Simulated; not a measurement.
## Run report: C3H10O2Si, molecular dynamics (part 1 of 5)

- system: C3H10O2Si
- method: RKS r2SCAN-D4/STO-3G

It belongs to a series of runs on one base structure; here: dynamics from the start.

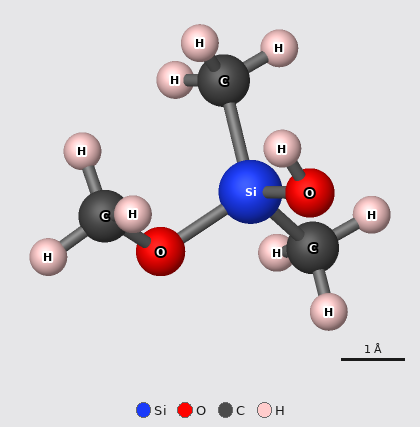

Figure 1. The starting structure (ball-and-stick view, seen at a tilt). Bond lengths as drawn: C–H 1.10 to 1.11 Å, C–O 1.46 Å, C–Si 1.87 to 1.88 Å, H–O 1.02 Å and O–Si 1.71 to 1.72 Å.

## Summary

- outcome: finished
- mean temperature over the second half: 259 K
- trajectory: 396 steps, 198 fs
- ensemble: nve
- temperature in the input: 500.0 K
- time step: 0.5 fs
- potential energy (last step): −15056.7239 eV
- mean-field energy (last step): −15056.6339 eV
- largest force (length of the vector) (last step): 3.424 eV/Å
- hardware: 1 thread of Arm Neoverse V2, 24 GiB of memory available, shared host
- wall time: 34 min
- peak memory: 0.13 GiB

So short a trajectory is not equilibrated.

## The input
```yaml
crystal:
  periodic: [false, false, false]
  atoms:
    - { symbol: Si, position_ang: [0.039177, -0.09336, 0.03542] }
    - { symbol: O, position_ang: [0.150031, -0.258063, 1.747051] }
    - { symbol: C, position_ang: [-1.171044, -0.29267, 2.35878] }
    - { symbol: H, position_ang: [-1.801537, -1.146153, 2.018782] }
    - { symbol: H, position_ang: [-1.029839, -0.404911, 3.451742] }
    - { symbol: H, position_ang: [-1.762722, 0.638583, 2.200093] }
    - { symbol: C, position_ang: [1.813928, -0.054988, -0.538134] }
    - { symbol: H, position_ang: [2.343772, -0.965347, -0.238182] }
    - { symbol: H, position_ang: [1.876879, 0.025169, -1.628569] }
    - { symbol: H, position_ang: [2.348582, 0.798794, -0.108813] }
    - { symbol: O, position_ang: [-0.656687, 1.403655, -0.409048] }
    - { symbol: H, position_ang: [-1.660805, 1.24477, -0.323858] }
    - { symbol: C, position_ang: [-0.924956, -1.530558, -0.711647] }
    - { symbol: H, position_ang: [-0.614076, -2.483187, -0.268547] }
    - { symbol: H, position_ang: [-2.00598, -1.432906, -0.562298] }
    - { symbol: H, position_ang: [-0.745223, -1.593228, -1.790574] }
basis:
  gaussian: { orbitals: STO-3G }
hamiltonian:
  xc: r2scan
  dispersion: d4
md:
  timestep: 0.5
  n_steps: 396
  ensemble: nve
  temperature: 500.0
  initial_velocities: maxwell_boltzmann
  seed: 336114
```

Run as:
```bash
dft run input.yaml --threads 1 --pin off --max-ram 2048MiB --backend cpu --events-out ev --progress --plain --runs-dir out
```

## Log
```
Engine: dft, aarch64-unknown-linux-gnu
Functional definition: r2SCAN
  parameter k0 = 0.174
  parameter k1 = 0.065
  parameter a1 = 4.9479
  exchange = r2scan_x(k0 = k0, k1 = k1, a1 = a1)
  correlation = r2scan_c
646 factors; integrals over basis functions are off by at most 1.2e-5 eV
mean field evaluation 1: about -15054.4669 eV, gradient 2.9e1 eV
mean field evaluation 2: about -15052.3695 eV, gradient 4.0e1 eV
mean field evaluation 4: about -15057.2274 eV, gradient 1.2e0 eV
mean field evaluation 8: about -15057.0909 eV, gradient 4.5e-2 eV
mean field -15057.09089855 eV, -553.3378844590 hartree, gradient 5.3e-5 eV, S^2 0.000000; 0 other end points of the search recorded, 0 dependent functions left out
the calculation of the forces begins
reference -15057.09090595 eV, -553.3378847307 hartree; 29, 29 occupied and 15, 15 virtual orbitals, 646 factors
md step     0: t =     0.00 fs  T =   500.0 K  F+E_penalty+E_count = -15057.18127421 eV  E_kin = 0.904820 eV  conserved = -15056.27645422 eV  (22 SCF iters)
these checks for a lower state are left out or cut short: starts, cluster_reference, orbital_swaps, neighbouring_geometries, increment
646 factors; integrals over basis functions are off by at most 1.2e-5 eV
mean field evaluation 16: about -15057.2057 eV, gradient 3.6e-3 eV
mean field -15057.06502815 eV, -553.3369337392 hartree, gradient 1.0e-5 eV, S^2 0.000000; 0 other end points of the search recorded, 0 dependent functions left out
the calculation of the forces begins
reference -15057.06503555 eV, -553.3369340113 hartree; 29, 29 occupied and 15, 15 virtual orbitals, 646 factors
md step     1: t =     0.50 fs  T =   486.1 K  F+E_penalty+E_count = -15057.15542016 eV  E_kin = 0.879598 eV  conserved = -15056.27582241 eV  (25 SCF iters)
[... from here on the SCF iterations and repeated set-up lines of each step are left out, up to the last step ...]
md step     2: t =     1.00 fs  T =   449.1 K  F+E_penalty+E_count = -15057.08707999 eV  E_kin = 0.812653 eV  conserved = -15056.27442679 eV  (26 SCF iters)
md step     3: t =     1.50 fs  T =   400.6 K  F+E_penalty+E_count = -15056.99771580 eV  E_kin = 0.724884 eV  conserved = -15056.27283172 eV  (26 SCF iters)
md step     4: t =     2.00 fs  T =   354.0 K  F+E_penalty+E_count = -15056.91213041 eV  E_kin = 0.640527 eV  conserved = -15056.27160341 eV  (27 SCF iters)
md step     5: t =     2.50 fs  T =   319.6 K  F+E_penalty+E_count = -15056.84954110 eV  E_kin = 0.578411 eV  conserved = -15056.27113004 eV  (27 SCF iters)
md step     6: t =     3.00 fs  T =   301.7 K  F+E_penalty+E_count = -15056.81741962 eV  E_kin = 0.545910 eV  conserved = -15056.27150966 eV  (27 SCF iters)
md step     7: t =     3.50 fs  T =   296.9 K  F+E_penalty+E_count = -15056.80989501 eV  E_kin = 0.537354 eV  conserved = -15056.27254080 eV  (27 SCF iters)
md step     8: t =     4.00 fs  T =   296.8 K  F+E_penalty+E_count = -15056.81092253 eV  E_kin = 0.537120 eV  conserved = -15056.27380280 eV  (27 SCF iters)
md step     9: t =     4.50 fs  T =   290.8 K  F+E_penalty+E_count = -15056.80098134 eV  E_kin = 0.526204 eV  conserved = -15056.27477701 eV  (27 SCF iters)
md step    10: t =     5.00 fs  T =   271.0 K  F+E_penalty+E_count = -15056.76532601 eV  E_kin = 0.490339 eV  conserved = -15056.27498696 eV  (27 SCF iters)
md step    11: t =     5.50 fs  T =   236.1 K  F+E_penalty+E_count = -15056.70142044 eV  E_kin = 0.427235 eV  conserved = -15056.27418509 eV  (27 SCF iters)
md step    12: t =     6.00 fs  T =   193.3 K  F+E_penalty+E_count = -15056.62246944 eV  E_kin = 0.349885 eV  conserved = -15056.27258457 eV  (27 SCF iters)
md step    13: t =     6.50 fs  T =   156.3 K  F+E_penalty+E_count = -15056.55368721 eV  E_kin = 0.282759 eV  conserved = -15056.27092867 eV  (27 SCF iters)
md step    14: t =     7.00 fs  T =   138.5 K  F+E_penalty+E_count = -15056.52072083 eV  E_kin = 0.250586 eV  conserved = -15056.27013456 eV  (20 SCF iters)
md step    15: t =     7.50 fs  T =   146.5 K  F+E_penalty+E_count = -15056.53580142 eV  E_kin = 0.265145 eV  conserved = -15056.27065679 eV  (20 SCF iters)
md step    16: t =     8.00 fs  T =   176.2 K  F+E_penalty+E_count = -15056.59092997 eV  E_kin = 0.318769 eV  conserved = -15056.27216096 eV  (27 SCF iters)
md step    17: t =     8.50 fs  T =   214.9 K  F+E_penalty+E_count = -15056.66278191 eV  E_kin = 0.388946 eV  conserved = -15056.27383555 eV  (23 SCF iters)
md step    18: t =     9.00 fs  T =   248.7 K  F+E_penalty+E_count = -15056.72496328 eV  E_kin = 0.450009 eV  conserved = -15056.27495382 eV  (27 SCF iters)
md step    19: t =     9.50 fs  T =   267.6 K  F+E_penalty+E_count = -15056.75937225 eV  E_kin = 0.484184 eV  conserved = -15056.27518870 eV  (27 SCF iters)
md step    20: t =    10.00 fs  T =   269.1 K  F+E_penalty+E_count = -15056.76164932 eV  E_kin = 0.487044 eV  conserved = -15056.27460494 eV  (27 SCF iters)
md step    21: t =    10.50 fs  T =   258.0 K  F+E_penalty+E_count = -15056.74045588 eV  E_kin = 0.466939 eV  conserved = -15056.27351680 eV  (27 SCF iters)
md step    22: t =    11.00 fs  T =   243.3 K  F+E_penalty+E_count = -15056.71258764 eV  E_kin = 0.440229 eV  conserved = -15056.27235838 eV  (27 SCF iters)
md step    23: t =    11.50 fs  T =   234.6 K  F+E_penalty+E_count = -15056.69606875 eV  E_kin = 0.424502 eV  conserved = -15056.27156674 eV  (27 SCF iters)
md step    24: t =    12.00 fs  T =   238.6 K  F+E_penalty+E_count = -15056.70321843 eV  E_kin = 0.431767 eV  conserved = -15056.27145143 eV  (26 SCF iters)
md step    25: t =    12.50 fs  T =   256.3 K  F+E_penalty+E_count = -15056.73580409 eV  E_kin = 0.463735 eV  conserved = -15056.27206904 eV  (26 SCF iters)
md step    26: t =    13.00 fs  T =   282.4 K  F+E_penalty+E_count = -15056.78420351 eV  E_kin = 0.511031 eV  conserved = -15056.27317283 eV  (26 SCF iters)
md step    27: t =    13.50 fs  T =   307.8 K  F+E_penalty+E_count = -15056.83131323 eV  E_kin = 0.557029 eV  conserved = -15056.27428432 eV  (27 SCF iters)
md step    28: t =    14.00 fs  T =   323.3 K  F+E_penalty+E_count = -15056.85998199 eV  E_kin = 0.585087 eV  conserved = -15056.27489477 eV  (26 SCF iters)
md step    29: t =    14.50 fs  T =   323.9 K  F+E_penalty+E_count = -15056.86082940 eV  E_kin = 0.586109 eV  conserved = -15056.27472089 eV  (26 SCF iters)
md step    30: t =    15.00 fs  T =   310.9 K  F+E_penalty+E_count = -15056.83655267 eV  E_kin = 0.562676 eV  conserved = -15056.27387715 eV  (26 SCF iters)
md step    31: t =    15.50 fs  T =   291.4 K  F+E_penalty+E_count = -15056.80020624 eV  E_kin = 0.527398 eV  conserved = -15056.27280863 eV  (27 SCF iters)
md step    32: t =    16.00 fs  T =   274.3 K  F+E_penalty+E_count = -15056.76847500 eV  E_kin = 0.496466 eV  conserved = -15056.27200909 eV  (27 SCF iters)
md step    33: t =    16.50 fs  T =   266.5 K  F+E_penalty+E_count = -15056.75409522 eV  E_kin = 0.482338 eV  conserved = -15056.27175722 eV  (27 SCF iters)
md step    34: t =    17.00 fs  T =   270.4 K  F+E_penalty+E_count = -15056.76134007 eV  E_kin = 0.489271 eV  conserved = -15056.27206875 eV  (27 SCF iters)
md step    35: t =    17.50 fs  T =   283.4 K  F+E_penalty+E_count = -15056.78555923 eV  E_kin = 0.512785 eV  conserved = -15056.27277463 eV  (23 SCF iters)
md step    36: t =    18.00 fs  T =   299.6 K  F+E_penalty+E_count = -15056.81572714 eV  E_kin = 0.542121 eV  conserved = -15056.27360622 eV  (27 SCF iters)
md step    37: t =    18.50 fs  T =   311.9 K  F+E_penalty+E_count = -15056.83874417 eV  E_kin = 0.564489 eV  conserved = -15056.27425473 eV  (27 SCF iters)
md step    38: t =    19.00 fs  T =   314.9 K  F+E_penalty+E_count = -15056.84427114 eV  E_kin = 0.569782 eV  conserved = -15056.27448919 eV  (27 SCF iters)
md step    39: t =    19.50 fs  T =   306.2 K  F+E_penalty+E_count = -15056.82839435 eV  E_kin = 0.554161 eV  conserved = -15056.27423331 eV  (27 SCF iters)
md step    40: t =    20.00 fs  T =   288.0 K  F+E_penalty+E_count = -15056.79484697 eV  E_kin = 0.521254 eV  conserved = -15056.27359290 eV  (27 SCF iters)
md step    41: t =    20.50 fs  T =   265.5 K  F+E_penalty+E_count = -15056.75335670 eV  E_kin = 0.480532 eV  conserved = -15056.27282462 eV  (26 SCF iters)
md step    42: t =    21.00 fs  T =   245.0 K  F+E_penalty+E_count = -15056.71564015 eV  E_kin = 0.443391 eV  conserved = -15056.27224965 eV  (27 SCF iters)
md step    43: t =    21.50 fs  T =   231.2 K  F+E_penalty+E_count = -15056.69044226 eV  E_kin = 0.418320 eV  conserved = -15056.27212243 eV  (27 SCF iters)
md step    44: t =    22.00 fs  T =   225.0 K  F+E_penalty+E_count = -15056.67968447 eV  E_kin = 0.407189 eV  conserved = -15056.27249561 eV  (26 SCF iters)
md step    45: t =    22.50 fs  T =   223.6 K  F+E_penalty+E_count = -15056.67775849 eV  E_kin = 0.404598 eV  conserved = -15056.27316064 eV  (26 SCF iters)
md step    46: t =    23.00 fs  T =   221.6 K  F+E_penalty+E_count = -15056.67475493 eV  E_kin = 0.401014 eV  conserved = -15056.27374113 eV  (26 SCF iters)
md step    47: t =    23.50 fs  T =   214.5 K  F+E_penalty+E_count = -15056.66214176 eV  E_kin = 0.388225 eV  conserved = -15056.27391715 eV  (26 SCF iters)
md step    48: t =    24.00 fs  T =   201.1 K  F+E_penalty+E_count = -15056.63751013 eV  E_kin = 0.363870 eV  conserved = -15056.27364052 eV  (26 SCF iters)
md step    49: t =    24.50 fs  T =   183.6 K  F+E_penalty+E_count = -15056.60530650 eV  E_kin = 0.332174 eV  conserved = -15056.27313285 eV  (26 SCF iters)
md step    50: t =    25.00 fs  T =   166.3 K  F+E_penalty+E_count = -15056.57357988 eV  E_kin = 0.300920 eV  conserved = -15056.27266018 eV  (26 SCF iters)
md step    51: t =    25.50 fs  T =   153.4 K  F+E_penalty+E_count = -15056.54996634 eV  E_kin = 0.277631 eV  conserved = -15056.27233490 eV  (26 SCF iters)
md step    52: t =    26.00 fs  T =   147.9 K  F+E_penalty+E_count = -15056.53974084 eV  E_kin = 0.267577 eV  conserved = -15056.27216423 eV  (26 SCF iters)
md step    53: t =    26.50 fs  T =   151.0 K  F+E_penalty+E_count = -15056.54545629 eV  E_kin = 0.273268 eV  conserved = -15056.27218868 eV  (24 SCF iters)
md step    54: t =    27.00 fs  T =   162.4 K  F+E_penalty+E_count = -15056.56636173 eV  E_kin = 0.293894 eV  conserved = -15056.27246786 eV  (26 SCF iters)
md step    55: t =    27.50 fs  T =   179.5 K  F+E_penalty+E_count = -15056.59772563 eV  E_kin = 0.324767 eV  conserved = -15056.27295870 eV  (26 SCF iters)
md step    56: t =    28.00 fs  T =   197.9 K  F+E_penalty+E_count = -15056.63165660 eV  E_kin = 0.358176 eV  conserved = -15056.27348033 eV  (27 SCF iters)
md step    57: t =    28.50 fs  T =   213.3 K  F+E_penalty+E_count = -15056.65989066 eV  E_kin = 0.386080 eV  conserved = -15056.27381033 eV  (27 SCF iters)
md step    58: t =    29.00 fs  T =   222.9 K  F+E_penalty+E_count = -15056.67716607 eV  E_kin = 0.403353 eV  conserved = -15056.27381268 eV  (27 SCF iters)
md step    59: t =    29.50 fs  T =   226.4 K  F+E_penalty+E_count = -15056.68328932 eV  E_kin = 0.409782 eV  conserved = -15056.27350753 eV  (27 SCF iters)
md step    60: t =    30.00 fs  T =   226.4 K  F+E_penalty+E_count = -15056.68281569 eV  E_kin = 0.409755 eV  conserved = -15056.27306054 eV  (26 SCF iters)
md step    61: t =    30.50 fs  T =   226.5 K  F+E_penalty+E_count = -15056.68249999 eV  E_kin = 0.409794 eV  conserved = -15056.27270573 eV  (27 SCF iters)
md step    62: t =    31.00 fs  T =   229.4 K  F+E_penalty+E_count = -15056.68773349 eV  E_kin = 0.415108 eV  conserved = -15056.27262511 eV  (27 SCF iters)
md step    63: t =    31.50 fs  T =   235.9 K  F+E_penalty+E_count = -15056.69981188 eV  E_kin = 0.426973 eV  conserved = -15056.27283872 eV  (27 SCF iters)
md step    64: t =    32.00 fs  T =   244.5 K  F+E_penalty+E_count = -15056.71566365 eV  E_kin = 0.442479 eV  conserved = -15056.27318460 eV  (27 SCF iters)
md step    65: t =    32.50 fs  T =   252.4 K  F+E_penalty+E_count = -15056.73023685 eV  E_kin = 0.456789 eV  conserved = -15056.27344794 eV  (28 SCF iters)
md step    66: t =    33.00 fs  T =   257.5 K  F+E_penalty+E_count = -15056.73961188 eV  E_kin = 0.466058 eV  conserved = -15056.27355428 eV  (27 SCF iters)
md step    67: t =    33.50 fs  T =   258.9 K  F+E_penalty+E_count = -15056.74213582 eV  E_kin = 0.468529 eV  conserved = -15056.27360683 eV  (27 SCF iters)
md step    68: t =    34.00 fs  T =   256.1 K  F+E_penalty+E_count = -15056.73708041 eV  E_kin = 0.463388 eV  conserved = -15056.27369276 eV  (27 SCF iters)
md step    69: t =    34.50 fs  T =   248.6 K  F+E_penalty+E_count = -15056.72353526 eV  E_kin = 0.449839 eV  conserved = -15056.27369602 eV  (27 SCF iters)
md step    70: t =    35.00 fs  T =   236.9 K  F+E_penalty+E_count = -15056.70204109 eV  E_kin = 0.428629 eV  conserved = -15056.27341243 eV  (27 SCF iters)
md step    71: t =    35.50 fs  T =   223.5 K  F+E_penalty+E_count = -15056.67732352 eV  E_kin = 0.404481 eV  conserved = -15056.27284266 eV  (24 SCF iters)
md step    72: t =    36.00 fs  T =   213.2 K  F+E_penalty+E_count = -15056.65812676 eV  E_kin = 0.385859 eV  conserved = -15056.27226820 eV  (27 SCF iters)
md step    73: t =    36.50 fs  T =   210.6 K  F+E_penalty+E_count = -15056.65307355 eV  E_kin = 0.381046 eV  conserved = -15056.27202770 eV  (27 SCF iters)
md step    74: t =    37.00 fs  T =   217.4 K  F+E_penalty+E_count = -15056.66567513 eV  E_kin = 0.393416 eV  conserved = -15056.27225871 eV  (27 SCF iters)
md step    75: t =    37.50 fs  T =   231.8 K  F+E_penalty+E_count = -15056.69224406 eV  E_kin = 0.419412 eV  conserved = -15056.27283253 eV  (27 SCF iters)
md step    76: t =    38.00 fs  T =   248.8 K  F+E_penalty+E_count = -15056.72378715 eV  E_kin = 0.450315 eV  conserved = -15056.27347167 eV  (27 SCF iters)
md step    77: t =    38.50 fs  T =   263.2 K  F+E_penalty+E_count = -15056.75021892 eV  E_kin = 0.476301 eV  conserved = -15056.27391836 eV  (27 SCF iters)
md step    78: t =    39.00 fs  T =   271.0 K  F+E_penalty+E_count = -15056.76437598 eV  E_kin = 0.490332 eV  conserved = -15056.27404351 eV  (27 SCF iters)
md step    79: t =    39.50 fs  T =   270.9 K  F+E_penalty+E_count = -15056.76411828 eV  E_kin = 0.490254 eV  conserved = -15056.27386419 eV  (27 SCF iters)
md step    80: t =    40.00 fs  T =   264.5 K  F+E_penalty+E_count = -15056.75219085 eV  E_kin = 0.478704 eV  conserved = -15056.27348697 eV  (27 SCF iters)
md step    81: t =    40.50 fs  T =   255.1 K  F+E_penalty+E_count = -15056.73464343 eV  E_kin = 0.461614 eV  conserved = -15056.27302972 eV  (27 SCF iters)
md step    82: t =    41.00 fs  T =   246.7 K  F+E_penalty+E_count = -15056.71894063 eV  E_kin = 0.446351 eV  conserved = -15056.27258997 eV  (27 SCF iters)
md step    83: t =    41.50 fs  T =   243.1 K  F+E_penalty+E_count = -15056.71223353 eV  E_kin = 0.439940 eV  conserved = -15056.27229329 eV  (27 SCF iters)
md step    84: t =    42.00 fs  T =   246.9 K  F+E_penalty+E_count = -15056.71918994 eV  E_kin = 0.446853 eV  conserved = -15056.27233675 eV  (27 SCF iters)
md step    85: t =    42.50 fs  T =   257.6 K  F+E_penalty+E_count = -15056.73898302 eV  E_kin = 0.466113 eV  conserved = -15056.27287029 eV  (26 SCF iters)
md step    86: t =    43.00 fs  T =   270.5 K  F+E_penalty+E_count = -15056.76331506 eV  E_kin = 0.489565 eV  conserved = -15056.27375048 eV  (27 SCF iters)
md step    87: t =    43.50 fs  T =   278.7 K  F+E_penalty+E_count = -15056.77884455 eV  E_kin = 0.504348 eV  conserved = -15056.27449660 eV  (28 SCF iters)
md step    88: t =    44.00 fs  T =   276.2 K  F+E_penalty+E_count = -15056.77439387 eV  E_kin = 0.499774 eV  conserved = -15056.27461990 eV  (27 SCF iters)
md step    89: t =    44.50 fs  T =   262.0 K  F+E_penalty+E_count = -15056.74820707 eV  E_kin = 0.474204 eV  conserved = -15056.27400329 eV  (24 SCF iters)
md step    90: t =    45.00 fs  T =   241.4 K  F+E_penalty+E_count = -15056.70972916 eV  E_kin = 0.436757 eV  conserved = -15056.27297187 eV  (27 SCF iters)
md step    91: t =    45.50 fs  T =   222.6 K  F+E_penalty+E_count = -15056.67480188 eV  E_kin = 0.402764 eV  conserved = -15056.27203804 eV  (27 SCF iters)
md step    92: t =    46.00 fs  T =   213.5 K  F+E_penalty+E_count = -15056.65789971 eV  E_kin = 0.386308 eV  conserved = -15056.27159170 eV  (26 SCF iters)
md step    93: t =    46.50 fs  T =   217.9 K  F+E_penalty+E_count = -15056.66603491 eV  E_kin = 0.394284 eV  conserved = -15056.27175067 eV  (27 SCF iters)
md step    94: t =    47.00 fs  T =   234.5 K  F+E_penalty+E_count = -15056.69675160 eV  E_kin = 0.424363 eV  conserved = -15056.27238816 eV  (27 SCF iters)
md step    95: t =    47.50 fs  T =   257.9 K  F+E_penalty+E_count = -15056.73997086 eV  E_kin = 0.466730 eV  conserved = -15056.27324093 eV  (27 SCF iters)
md step    96: t =    48.00 fs  T =   280.8 K  F+E_penalty+E_count = -15056.78210348 eV  E_kin = 0.508086 eV  conserved = -15056.27401735 eV  (27 SCF iters)
md step    97: t =    48.50 fs  T =   296.3 K  F+E_penalty+E_count = -15056.81072358 eV  E_kin = 0.536249 eV  conserved = -15056.27447451 eV  (27 SCF iters)
md step    98: t =    49.00 fs  T =   300.6 K  F+E_penalty+E_count = -15056.81851617 eV  E_kin = 0.544055 eV  conserved = -15056.27446119 eV  (25 SCF iters)
md step    99: t =    49.50 fs  T =   293.9 K  F+E_penalty+E_count = -15056.80573058 eV  E_kin = 0.531786 eV  conserved = -15056.27394419 eV  (25 SCF iters)
md step   100: t =    50.00 fs  T =   280.5 K  F+E_penalty+E_count = -15056.78063326 eV  E_kin = 0.507583 eV  conserved = -15056.27305012 eV  (26 SCF iters)
md step   101: t =    50.50 fs  T =   268.1 K  F+E_penalty+E_count = -15056.75729789 eV  E_kin = 0.485184 eV  conserved = -15056.27211377 eV  (26 SCF iters)
md step   102: t =    51.00 fs  T =   264.5 K  F+E_penalty+E_count = -15056.75020418 eV  E_kin = 0.478588 eV  conserved = -15056.27161594 eV  (26 SCF iters)
md step   103: t =    51.50 fs  T =   273.5 K  F+E_penalty+E_count = -15056.76687667 eV  E_kin = 0.494966 eV  conserved = -15056.27191086 eV  (26 SCF iters)
md step   104: t =    52.00 fs  T =   292.8 K  F+E_penalty+E_count = -15056.80268629 eV  E_kin = 0.529774 eV  conserved = -15056.27291188 eV  (26 SCF iters)
md step   105: t =    52.50 fs  T =   314.0 K  F+E_penalty+E_count = -15056.84229692 eV  E_kin = 0.568216 eV  conserved = -15056.27408089 eV  (25 SCF iters)
md step   106: t =    53.00 fs  T =   327.7 K  F+E_penalty+E_count = -15056.86777578 eV  E_kin = 0.592983 eV  conserved = -15056.27479249 eV  (27 SCF iters)
md step   107: t =    53.50 fs  T =   327.9 K  F+E_penalty+E_count = -15056.86804545 eV  E_kin = 0.593311 eV  conserved = -15056.27473419 eV  (27 SCF iters)
md step   108: t =    54.00 fs  T =   314.8 K  F+E_penalty+E_count = -15056.84377053 eV  E_kin = 0.569743 eV  conserved = -15056.27402704 eV  (23 SCF iters)
md step   109: t =    54.50 fs  T =   294.3 K  F+E_penalty+E_count = -15056.80570632 eV  E_kin = 0.532636 eV  conserved = -15056.27307074 eV  (27 SCF iters)
md step   110: t =    55.00 fs  T =   274.3 K  F+E_penalty+E_count = -15056.76866744 eV  E_kin = 0.496378 eV  conserved = -15056.27228966 eV  (27 SCF iters)
md step   111: t =    55.50 fs  T =   261.4 K  F+E_penalty+E_count = -15056.74493464 eV  E_kin = 0.472990 eV  conserved = -15056.27194451 eV  (27 SCF iters)
md step   112: t =    56.00 fs  T =   258.6 K  F+E_penalty+E_count = -15056.74004604 eV  E_kin = 0.467958 eV  conserved = -15056.27208757 eV  (28 SCF iters)
md step   113: t =    56.50 fs  T =   264.8 K  F+E_penalty+E_count = -15056.75179615 eV  E_kin = 0.479173 eV  conserved = -15056.27262331 eV  (28 SCF iters)
md step   114: t =    57.00 fs  T =   275.4 K  F+E_penalty+E_count = -15056.77169174 eV  E_kin = 0.498325 eV  conserved = -15056.27336683 eV  (28 SCF iters)
```
